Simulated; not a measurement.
**KF (model cell, started as wurtzite): from the cell to its phonons**

Task: relax KF (model cell, started as wurtzite), then find its harmonic phonons.

Method: DFT r2SCAN, scalar-relativistic, plane waves, PAW; PAW set soft_1.

The structure was built from a prototype and need not be the compound's stable phase.

### 1. Set-up

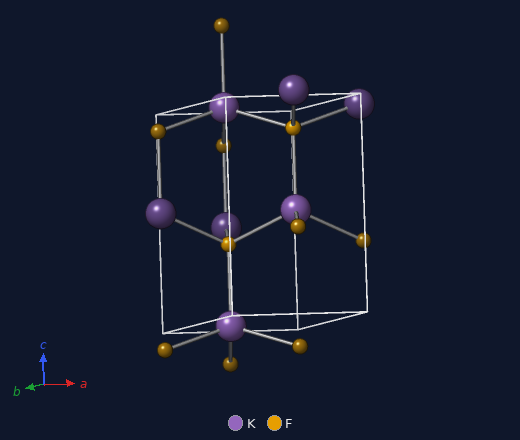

Start, viewed from a free direction; potassium purple, fluorine orange. Some periodic images of atoms are drawn too.

As a file:

```cif
data_structure
_symmetry_space_group_name_H-M 'P6_3mc'
_symmetry_Int_Tables_number 186
_cell_length_a 4.1599
_cell_length_b 4.1599
_cell_length_c 6.7931
_cell_angle_alpha 90.000
_cell_angle_beta 90.000
_cell_angle_gamma 120.000
_cell_volume 101.80
loop_
_atom_site_label
_atom_site_type_symbol
_atom_site_symmetry_multiplicity
_atom_site_Wyckoff_symbol
_atom_site_fract_x
_atom_site_fract_y
_atom_site_fract_z
_atom_site_occupancy
K1 K 2 b 0.33333 0.66667 0.00000 1
F1 F 2 b 0.33333 0.66667 0.37500 1
```

### 2. Bringing the structure to rest

Harmonic phonons are second derivatives at a point where the forces vanish, and they are wanted at zero stress, so atoms and cell are relaxed first.

File input.yaml:

```yaml
crystal:
  lattice:
    - [4.15989, 0.0, 0.0]
    - [-2.07994, 3.60257, 0.0]
    - [0.0, 0.0, 6.7931]
  atoms:
    - { symbol: K, position: [0.333333, 0.666667, 0.0] }
    - { symbol: K, position: [0.666667, 0.333333, 0.5] }
    - { symbol: F, position: [0.333333, 0.666667, 0.375] }
    - { symbol: F, position: [0.666667, 0.333333, 0.875] }
kpoints:
  mp_grid: { grid: [6, 6, 4] }
hamiltonian:
  xc: r2scan
  pseudopotentials: { kind: paw, paw: { folder: soft_1 } }
scf:
  occupations: { method: gaussian, width: 0.02 }
output:
  forces: true
  stress: true
  eigenvalues: true
  write_density: true
  write_potential: true
  elf: true
  volumetric_format: npy
relax:
  adjacent_minimum: "off"
  f_tol: 0.005
  max_steps: 80
  cell: { stress_tol: 0.05 }
```

On the command line:

```console
$ dft run input.yaml --threads 4 --pin off --max-ram 10240MiB --backend cpu --events-out ev --progress --plain --runs-dir out
```

Numbers of over 12 decimals in the logs are rounded to 6 here.

Output:

```text
Warning: the atoms were moved onto the symmetric positions of the space group found under crystal.symmetry.tolerance 1.0e-5 (fractional; no operation is sought that the atoms, as they stand in a round, miss by more than twice it, and no atom is moved by as much as it), and the run uses the moved positions. Before a round's move an operation carried an atom to 4.16e-6 Å from where it should land, the largest such dist [...]
Engine: dft, aarch64-unknown-linux-gnu
Pseudopotentials: kind: paw
Pseudopotential: K, paw, valence charge 9, recommended cutoff 500 eV (meta_gga), soft_1/K.paw
Pseudopotential: F, paw, valence charge 7, recommended cutoff 500 eV (meta_gga), soft_1/F.paw
Functional definition: r2SCAN
  parameter k0 = 0.174
  parameter k1 = 0.065
  parameter a1 = 4.9479
  exchange = r2scan_x(k0 = k0, k1 = k1, a1 = a1)
  correlation = r2scan_c
Crystal: 4 atoms, lattice volume = 101.803 Å³
Basis set: ecut = 500 eV, 2587 PW (Γ), exchange–correlation on 128×128×200 points (64 copies of the dense FFT grid, shifted against one another)
Bands: 20, of which v1, the nominal top of the filled ones, is band 16 counted from 1 (15 counted from 0)
Symmetry: 12 space group operations
Space group: P63mc (ITA 186), of the structure as read, at distance tolerance 4.7e-5 Å
k-points: 21 of 144 (time reversal used)
Non-local potential: K, projectors of the file, l = 0: 3, l = 1: 2, l = 2: 2
Non-local potential: F, projectors of the file, l = 0: 2, l = 1: 2, l = 2: 1
PAW form: soft (Blöchl's): semilocal exchange-correlation on the pseudo side does not see the compensation charge
PAW frozen core: K, regenerated for the run's functional (the file was generated under x = pbe(κ = 0.804, μ = 0.219515), c = pbe(β = 0.066725))
PAW frozen core: F, regenerated for the run's functional (the file was generated under x = pbe(κ = 0.804, μ = 0.219515), c = pbe(β = 0.066725))
PAW one-centre angular grid: K, 302 points (default); XC on 160 Gauss nodes
PAW one-centre angular grid: F, 302 points (default); XC on 160 Gauss nodes
Initial density: superposition of atomic densities (chi_scale 0.1, normalization cell, long waves kept (reshape's long-wave potential 0.00 eV rms))
Initial wavefunctions: pseudopotential atomic-orbital guess
Functional: x = r2scan, c = r2scan; τ floored in thin density (d = 2e-4 eV/Å³)
SCF iter   1: F=—  HF=-4714.747971 eV  |F-HF|=—  |Δ(HF+E_count)|=         —  Δρ=1.43e-1  dr2=1.81e1  dr2_τ=3.92e-1  ethr=3.10e-3  ⟨swp⟩=9.1  Hψ=2587  notcnv=0
preconditioner: auto → Resta (q_TF=auto, 2.250 Å⁻¹)  ε∞=2.7  [insulator: Δε(μ)=2.484 eV  Ē_g=13.681 eV  σ=0.020 eV  W_gap=1.00  n_scr=22 (ndim 8)  ℏωp=18.0 eV  f_vac=0.000  D(μ)=0.00/eV (n_scr^D=0)  ε∞_Penn≈2.7]
SCF iter   2: F=—  HF=-4710.453216 eV  |F-HF|=—  |Δ(HF+E_count)|=    4.29e0  Δρ=6.17e-2  dr2=2.59e0  dr2_τ=4.16e-1  ethr=3.10e-3  ⟨swp⟩=4.1  Hψ=1299  notcnv=0
SCF iter   3: F=—  HF=-4709.891015 eV  |F-HF|=—  |Δ(HF+E_count)|=   5.62e-1  Δρ=1.66e-2  dr2=4.34e-1  dr2_τ=1.40e-2  ethr=3.10e-3  ⟨swp⟩=2.0  Hψ=798  notcnv=0
SCF iter   4: F=—  HF=-4709.875902 eV  |F-HF|=—  |Δ(HF+E_count)|=   1.51e-2  Δρ=5.14e-3  dr2=3.00e-2  dr2_τ=2.20e-3  ethr=1.36e-3  ⟨swp⟩=3.1  Hψ=891  notcnv=0
SCF iter   5: F=—  HF=-4709.891544 eV  |F-HF|=—  |Δ(HF+E_count)|=   1.56e-2  Δρ=1.48e-3  dr2=2.29e-3  dr2_τ=1.81e-4  ethr=9.38e-5  ⟨swp⟩=3.1  Hψ=850  notcnv=0
SCF iter   6: F=—  HF=-4709.892550 eV  |F-HF|=—  |Δ(HF+E_count)|=   1.01e-3  Δρ=2.69e-4  dr2=1.30e-4  dr2_τ=3.97e-6  ethr=7.16e-6  ⟨swp⟩=3.0  Hψ=676  notcnv=0
SCF iter   7: F=—  HF=-4709.892681 eV  |F-HF|=—  |Δ(HF+E_count)|=   1.31e-4  Δρ=4.95e-5  dr2=3.85e-6  dr2_τ=9.28e-8  ethr=4.05e-7  ⟨swp⟩=2.6  Hψ=736  notcnv=0
SCF iter   8: F=—  HF=-4709.892691 eV  |F-HF|=—  |Δ(HF+E_count)|=   1.07e-5  Δρ=9.64e-6  dr2=6.60e-8  dr2_τ=4.70e-9  ethr=3.13e-10  ⟨swp⟩=8.7  Hψ=3570  notcnv=0
SCF iter   9: F=-4709.892691 eV  HF=-4709.892691 eV  |F-HF|=9.50e-10  |Δ(HF+E_count)|=   4.19e-8  Δρ=1.87e-6  dr2=3.99e-9  dr2_τ=2.84e-10  ethr=2.06e-10  ⟨swp⟩=5.3  Hψ=2571  notcnv=0
SCF 1 converged in 9 iterations: F = -4709.892691 eV  dr2 = 3.99e-9
  greatest PAW one-centre occupation: 0.989 electrons in one spin orbital (limit 2), on the K atom at site 1 (counted from 0), in its partial waves of l = 0
relax step   1: F+E_penalty+E_count = -4709.89269130 eV  Δ(F+E_penalty+E_count) = +0.000e0 eV  max|allowed force component| = 3.316e-2 eV/Å  Δτ_max = 0.0000 Å  P = -0.121 GPa  Ω = 101.803 Å³  (9 SCF iters, dr2 threshold 1.00e-7 eV, accepted)
Crystal: 4 atoms, lattice volume = 101.334 Å³
Initial density: handed on by an earlier stage of this run
Initial wavefunctions: those handed on with the density
iter 1 solved again at ethr=1.26e-5 eV; its pass at ethr=3.10e-3 eV (dr2=4.03e-3 eV) is discarded
SCF iter   1: F=—  HF=-4709.905951 eV  |F-HF|=—  |Δ(HF+E_count)|=         —  Δρ=2.61e-3  dr2=4.13e-3  dr2_τ=5.11e-2  ethr=1.26e-5  ⟨swp⟩=1.6  Hψ=2706  notcnv=0
preconditioner: auto → Resta (q_TF=auto, 2.251 Å⁻¹)  ε∞=2.4  [insulator: Δε(μ)=5.773 eV  Ē_g=16.260 eV  σ=0.020 eV  W_gap=1.00  n_scr=22 (ndim 8)  ℏωp=19.5 eV  f_vac=0.327  D(μ)=0.00/eV (n_scr^D=0)  ε∞_Penn≈2.4]
SCF iter   2: F=—  HF=-4709.898346 eV  |F-HF|=—  |Δ(HF+E_count)|=   7.61e-3  Δρ=1.10e-3  dr2=7.33e-4  dr2_τ=9.29e-5  ethr=1.26e-5  ⟨swp⟩=3.0  Hψ=905  notcnv=0
SCF iter   3: F=—  HF=-4709.898162 eV  |F-HF|=—  |Δ(HF+E_count)|=   1.83e-4  Δρ=2.49e-4  dr2=2.53e-5  dr2_τ=5.17e-6  ethr=2.29e-6  ⟨swp⟩=2.0  Hψ=752  notcnv=0
SCF iter   4: F=—  HF=-4709.898202 eV  |F-HF|=—  |Δ(HF+E_count)|=   3.93e-5  Δρ=7.50e-5  dr2=4.39e-6  dr2_τ=6.28e-7  ethr=7.91e-8  ⟨swp⟩=2.0  Hψ=745  notcnv=0
SCF iter   5: F=—  HF=-4709.898204 eV  |F-HF|=—  |Δ(HF+E_count)|=   1.90e-6  Δρ=4.01e-5  dr2=1.22e-6  dr2_τ=9.11e-8  ethr=1.37e-8  ⟨swp⟩=2.0  Hψ=714  notcnv=0
SCF iter   6: F=-4709.898204 eV  HF=-4709.898204 eV  |F-HF|=1.52e-7  |Δ(HF+E_count)|=   1.80e-7  Δρ=1.36e-5  dr2=1.33e-7  dr2_τ=1.01e-8  ethr=1.25e-9  ⟨swp⟩=9.0  Hψ=3168  notcnv=0
SCF 2 converged in 6 iterations: F = -4709.898204 eV  dr2 = 1.33e-7
relax step   2: F+E_penalty+E_count = -4709.89820391 eV  Δ(F+E_penalty+E_count) = -5.513e-3 eV  max|allowed force component| = 2.206e-2 eV/Å  Δτ_max = 0.0159 Å  P = -0.025 GPa  Ω = 101.334 Å³  energy of the carried Pulay correction = +1.355e-4 eV  (6 SCF iters, dr2 threshold 4.00e-7 eV, accepted)
Crystal: 4 atoms, lattice volume = 100.294 Å³
Basis set: ecut = 500 eV, 2537 PW (Γ), exchange–correlation on 128×128×200 points (64 copies of the dense FFT grid, shifted against one another)
iter 1 solved again at ethr=2.39e-4 eV; its pass at ethr=3.10e-3 eV (dr2=7.65e-2 eV) is discarded
[...]
SCF iter   6: F=—  HF=-4709.919488 eV  |F-HF|=—  |Δ(HF+E_count)|=   1.50e-5  Δρ=2.38e-5  dr2=6.34e-7  dr2_τ=3.41e-8  ethr=3.23e-8  ⟨swp⟩=2.2  Hψ=700  notcnv=0
SCF iter   7: F=-4709.919490 eV  HF=-4709.919490 eV  |F-HF|=2.87e-8  |Δ(HF+E_count)|=   1.44e-6  Δρ=3.68e-6  dr2=1.14e-8  dr2_τ=1.67e-9  ethr=1.11e-9  ⟨swp⟩=10.3  Hψ=3446  notcnv=0
SCF 3 converged in 7 iterations: F = -4709.919490 eV  dr2 = 1.14e-8
relax step   3: F+E_penalty+E_count = -4709.91948978 eV  Δ(F+E_penalty+E_count) = -2.129e-2 eV  max|allowed force component| = 4.569e-2 eV/Å  Δτ_max = 0.0652 Å  P = -0.017 GPa  Ω = 100.294 Å³  energy of the carried Pulay correction = +4.393e-4 eV  (7 SCF iters, dr2 threshold 3.56e-7 eV, accepted)
[...]
relax step   4: F+E_penalty+E_count = -4709.95274930 eV  Δ(F+E_penalty+E_count) = -3.326e-2 eV  max|allowed force component| = 1.293e-1 eV/Å  Δτ_max = 0.0688 Å  P = -0.215 GPa  Ω = 99.013 Å³  energy of the carried Pulay correction = +8.209e-4 eV  (7 SCF iters, dr2 threshold 2.13e-7 eV, accepted)
[...]
relax step   5: F+E_penalty+E_count = -4710.03522143 eV  Δ(F+E_penalty+E_count) = -8.247e-2 eV  max|allowed force component| = 1.215e-1 eV/Å  Δτ_max = 0.1226 Å  P = -0.913 GPa  Ω = 97.995 Å³  energy of the carried Pulay correction = +1.130e-3 eV  (7 SCF iters, dr2 threshold 4.00e-7 eV, accepted)
[...]
relax step   6: F+E_penalty+E_count = -4710.11204367 eV  Δ(F+E_penalty+E_count) = -7.682e-2 eV  max|allowed force component| = 2.110e-1 eV/Å  Δτ_max = 0.0631 Å  P = -0.208 GPa  Ω = 93.433 Å³  energy of the carried Pulay correction = +2.584e-3 eV  (7 SCF iters, dr2 threshold 4.00e-7 eV, accepted)
[...]
relax step   7: F+E_penalty+E_count = -4710.07328577 eV  Δ(F+E_penalty+E_count) = +3.876e-2 eV  max|allowed force component| = 4.453e-1 eV/Å  Δτ_max = 0.1901 Å  P = +1.136 GPa  Ω = 90.170 Å³  energy of the carried Pulay correction = +3.698e-3 eV  (7 SCF iters, dr2 threshold 4.00e-7 eV, rejected (line search))
[...]
relax step   8: F+E_penalty+E_count = -4710.14717439 eV  Δ(F+E_penalty+E_count) = -3.513e-2 eV  max|allowed force component| = 8.997e-3 eV/Å  Δτ_max = 0.0860 Å  P = +0.018 GPa  Ω = 91.940 Å³  energy of the carried Pulay correction = +3.086e-3 eV  (10 SCF iters, accepted)
[...]
relax step   9: F+E_penalty+E_count = -4710.14720453 eV  Δ(F+E_penalty+E_count) = -3.014e-5 eV  max|allowed force component| = 4.548e-4 eV/Å  Δτ_max = 0.0029 Å  P = -0.001 GPa  Ω = 91.994 Å³  energy of the carried Pulay correction = +3.067e-3 eV  (6 SCF iters, dr2 threshold 5.06e-9 eV, accepted)
Basis set: ecut = 500 eV, 2317 PW (Γ), exchange–correlation on 144×144×160 points (64 copies of the dense FFT grid, shifted against one another)
Initial wavefunctions: pseudopotential atomic-orbital guess (no wavefunctions were taken with the density)
iter 1 solved again at ethr=9.30e-8 eV; its pass at ethr=3.10e-3 eV (dr2=2.98e-5 eV) is discarded
SCF iter   1: F=—  HF=-4710.144992 eV  |F-HF|=—  |Δ(HF+E_count)|=         —  Δρ=4.75e-4  dr2=1.81e-5  dr2_τ=1.27e-4  ethr=9.30e-8  ⟨swp⟩=3.2  Hψ=3362  notcnv=0
preconditioner: auto → Resta (q_TF=auto, 2.288 Å⁻¹)  ε∞=2.5  [insulator: Δε(μ)=5.960 eV  Ē_g=16.835 eV  σ=0.020 eV  W_gap=1.00  n_scr=20 (ndim 8)  ℏωp=20.5 eV  f_vac=0.272  D(μ)=0.00/eV (n_scr^D=0)  ε∞_Penn≈2.5]
SCF iter   2: F=—  HF=-4710.145103 eV  |F-HF|=—  |Δ(HF+E_count)|=   1.10e-4  Δρ=2.37e-4  dr2=4.64e-6  dr2_τ=1.23e-5  ethr=5.67e-8  ⟨swp⟩=2.2  Hψ=712  notcnv=0
SCF iter   3: F=—  HF=-4710.145125 eV  |F-HF|=—  |Δ(HF+E_count)|=   2.29e-5  Δρ=3.26e-5  dr2=4.82e-7  dr2_τ=7.46e-8  ethr=1.45e-8  ⟨swp⟩=2.0  Hψ=710  notcnv=0
SCF iter   4: F=—  HF=-4710.145125 eV  |F-HF|=—  |Δ(HF+E_count)|=   2.34e-7  Δρ=5.99e-6  dr2=5.62e-9  dr2_τ=5.92e-9  ethr=1.51e-9  ⟨swp⟩=2.0  Hψ=714  notcnv=0
SCF iter   5: F=—  HF=-4710.145125 eV  |F-HF|=—  |Δ(HF+E_count)|=   2.41e-8  Δρ=4.80e-7  dr2=1.92e-10  dr2_τ=5.69e-11  ethr=1.76e-11  ⟨swp⟩=2.0  Hψ=714  notcnv=0
SCF iter   6: F=-4710.145125 eV  HF=-4710.145125 eV  |F-HF|=5.46e-11  |Δ(HF+E_count)|=  7.09e-10  Δρ=1.33e-7  dr2=2.47e-11  dr2_τ=1.45e-12  ethr=1.00e-12  ⟨swp⟩=5.7  Hψ=1875  notcnv=0
SCF 10 converged in 6 iterations: F = -4710.145125 eV  dr2 = 2.47e-11
relax step  10: F+E_penalty+E_count = -4710.14512528 eV  Δ(F+E_penalty+E_count) = +2.079e-3 eV  max|allowed force component| = 4.673e-4 eV/Å  Δτ_max = 0.0000 Å  P = -0.023 GPa  Ω = 91.994 Å³  stress off target by 4.40e-2 GPa  SCF on the basis re-selected at this cell (its energy is not comparable with the rows above)  (6 SCF iters)
basis re-selected at this cell: Δ(F+E_penalty+E_count) = +2.079e-3 eV, ΔP = -0.022 GPa vs the last step (what re-selecting the basis moved, of the pressure what is left beyond the Pulay correction that the steps carried, after the strain that the cell walked since its last selection, with what the two solves' SCF thresholds leave and, on support functions, any second-order correction that the steps lacked; it is no measure of the basis error at this ecutwfc). The dense FFT grid was sized anew with the basis: this SCF ran on 36×36×40 points, the steps before it on 32×32×50, so part of this shift can come from that change (see relax.cell in the input reference). [rest of the remark cut]
SCF converged after 6 iterations
Free energy (F): -4710.145125 eV
Harris-Foulkes:  -4710.145125 eV  (|F-HF|=5.46e-11)
Internal energy: -4710.145125 eV  (E = F + TS)
E sigma→0 (E₀):  -4710.145125 eV
Fermi energy:    2.665039 eV
--- Per-component energies (eV) ---
  E_band       = -318.766767
  E_kinetic    = 910.847066
  E_local      = -2626.425748  (includes V_loc(G=0)·N_el)
  E_nonlocal   = 198.224556
  E_hartree    = 982.403688
  E_xc         = -423.946838
  E_vxc        = -602.693006  (∫ρ·V_xc dr)
  E_paw        = -1990.630683  (= ΣΔE_a)
  E_vpaw       = -203.300981  (= ΣTr[D̂ρ^β])
  E_aug_tail   = 0.000575  (compensation charges beyond the density's cutoff)
  E_vtau       = 39.773305  (kinetic-family band-sum trace: ∫τ·v_τ [+ j·A + Jᵃ·Aᵃ] dr)
  E_ewald      = -1760.162586
  E_core_change = -0.455154  (= ΣΔE_core)
  E_smearing   = -0.000000  (= −TS)
  E_closure    = 0.000000  (closes the sum)
  Σ components = -4710.145125   (vs F -4710.145125, Δ=0.00e0)
--- Forces (eV/Å), atoms counted from 1 ---
  atom   1  K      0.00000000     0.00000000    -0.00046725
  atom   2  K     -0.00000000    -0.00000000    -0.00046725
  atom   3  F      0.00000000     0.00000000     0.00046738
  atom   4  F     -0.00000000    -0.00000000     0.00046738
  max |Σ_I F_I| component: 2.45e-7 eV/Å
--- Stress (GPa, compression-positive) ---
       -0.012971      -0.000000       0.000000
        0.000000      -0.012971      -0.000000
        0.000000      -0.000000      -0.043978
  P = ⅓ Tr σ = -0.0233 GPa (-0.233 kbar)
--- Band table (eV; the first three rows and the last of 21) ---
  k-point 0: bands = [... 12 lower, -0.6086, -0.6086, -0.4585, -0.3157, 5.6458, 10.4225, 10.9642, 10.9642]
  k-point 1: bands = [... 12 lower, -0.6261, -0.6233, -0.6233, -0.5526, 6.1077, 8.8947, 11.0367, 11.0367]
  k-point 2: bands = [... 12 lower, -0.6409, -0.6409, -0.6409, -0.6409, 7.2697, 7.2697, 11.4166, 11.4166]
  k-point 20: bands = [... 12 lower, -0.6072, -0.6072, -0.4689, -0.4689, 8.1381, 8.1381, 10.8612, 10.8612]
--- Relaxed structure (9 steps of the walk, 8 accepted, 1 SCFs on fresh bases) ---
  F+E_penalty+E_count = -4710.14512528 eV   max|allowed force component| = 4.673e-4 eV/Å   (the final SCF, on the basis selected at the relaxed cell)
  cell:  # Å, volume = 91.9936 Å³
    - [4.486198, -3.113192758053203e-6, 0]
    - [-2.243096, 3.885163, 0]
    - [0, 0, 5.278006]
  atoms:
    - { symbol: K, position: [0.333333, 0.666667, -0.062477] }
    - { symbol: K, position: [0.666667, 0.333333, 0.437523] }
    - { symbol: F, position: [0.333333, 0.666667, 0.437477] }
    - { symbol: F, position: [0.666667, 0.333333, 0.937477] }
```

Run time: 36 s. Hardware: 4 threads of Arm Neoverse V1, shared host; peak memory 0.54 GiB.

Relaxation path:

| step | energy less that of the first step (eV) | largest force component (eV/Å) | pressure (GPa) | volume (Å³) |
| --- | --- | --- | --- | --- |
| 1 | 0.0000 | 0.0332 | -0.12 | 101.80 |
| 2 | -0.0055 | 0.0221 | -0.03 | 101.33 |
| 3 | -0.0268 | 0.0457 | -0.02 | 100.29 |
| 4 | -0.0601 | 0.1293 | -0.22 | 99.01 |
| 5 | -0.1425 | 0.1215 | -0.91 | 97.99 |
| 6 | -0.2194 | 0.2110 | -0.21 | 93.43 |
| 7 | -0.1806 | 0.4453 | 1.14 | 90.17 |
| 8 | -0.2545 | 0.0090 | 0.02 | 91.94 |
| 9 | -0.2545 | 0.0005 | 0.00 | 91.99 |
| 10* | -0.2524 | 0.0005 | -0.02 | 91.99 |

Relaxation steps marked * repeat the geometry before them on a plane-wave basis chosen anew for their cell, so energy and pressure can jump there. Relaxation step 7 was tried and not accepted.

The run keeps the 12 symmetry operations that it works with, so distortions that break them were not tested.

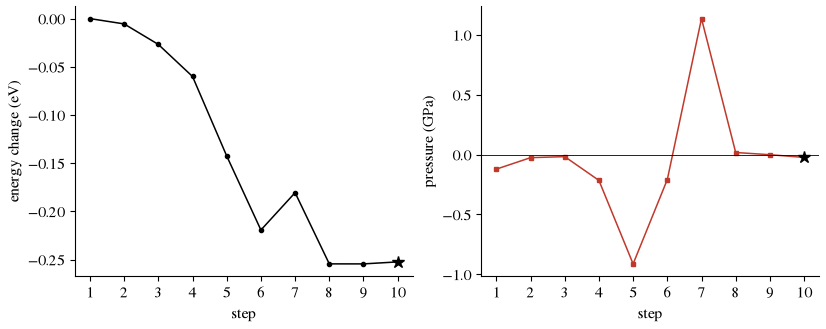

Energy and pressure along the relaxation. Stars mark steps on a basis chosen anew.

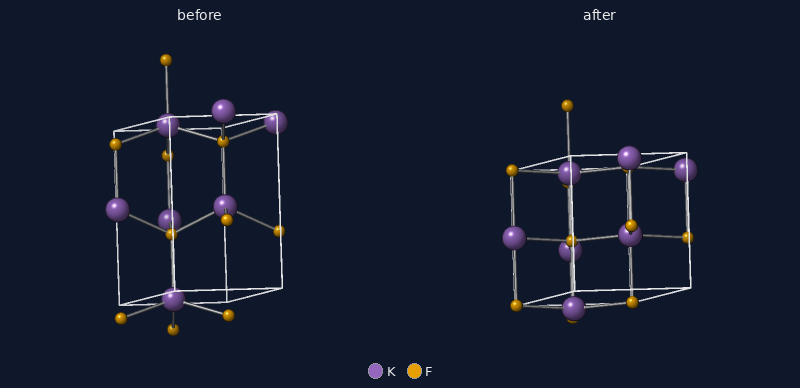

Before and after, at one scale.

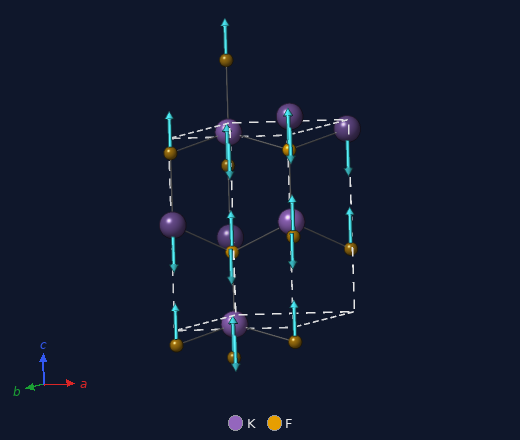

Displacements in the relaxation, exaggerated, measured against the changing cell; the longest in the cell stands for 0.33 Å. Some periodic images of atoms are drawn too.

| cell as run | before | after | change |
| --- | --- | --- | --- |
| a (Å) | 4.160 | 4.486 | +7.8 % |
| b (Å) | 4.160 | 4.486 | +7.8 % |
| c (Å) | 6.793 | 5.278 | -22.3 % |
| volume (Å³/atom) | 25.45 | 23.00 | -9.6 % |

The atoms that moved most (Å, as changes of fractional coordinates times the final cell):

```csv
atom,dx,dy,dz,length
F4,0.000,0.000,0.330,0.330
K1,0.000,0.000,-0.330,0.330
K2,0.000,0.000,-0.330,0.330
F3,0.000,0.000,0.330,0.330
```

Final coordinates:

```xyz
4
Lattice="4.4862 0.0000 0.0000 -2.2431 3.8852 0.0000 0.0000 0.0000 5.2780" Properties=species:S:1:pos:R:3 pbc="T T T"
K     0.0000    2.5901   -0.3298
K     2.2431    1.2951    2.3093
F     0.0000    2.5901    2.3090
F     2.2431    1.2951    4.9480
```

Numbers from this step:

- pressure: -0.02331 GPa
- gap on the k-mesh: 5.961 eV
- volume per atom: 23.00 Å³
- direct gap on mesh: 5.961 eV

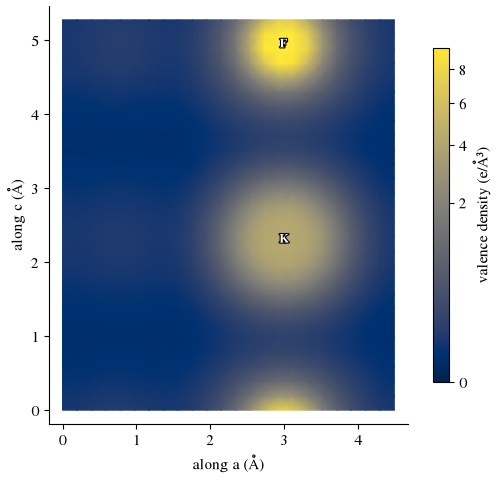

Valence density in the ac plane at fractional y = 0.333, with atoms of K and F within 0.2 Å of it. It is the smooth field of the valence electrons, not physical close to the nuclei. The colour scale is stretched toward low values.

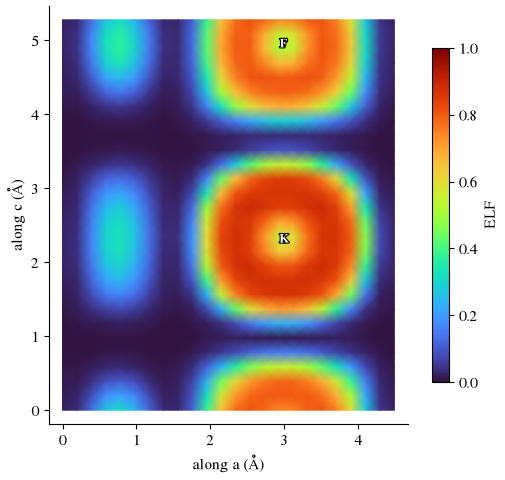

ELF in the ac plane at fractional y = 0.333, with atoms of K and F within 0.2 Å of it. It is the smooth field of the valence electrons, not physical close to the nuclei.

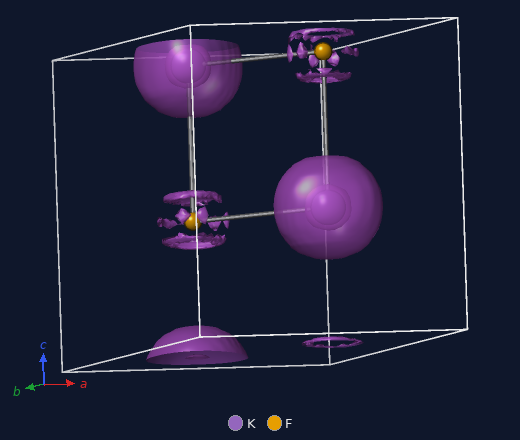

Surface of ELF = 0.81.

(Continued in part 2 of 3.)

[Logs are printed without paths, hosts, clocks, repeated set-up lines and the standing remarks that a program may print on its own settings, such as how far it seeks lower states.]

[Hosts, paths, dates, database ids (printed as entryN), source tags and the programs' standing remarks are cut or masked in the printed files.]
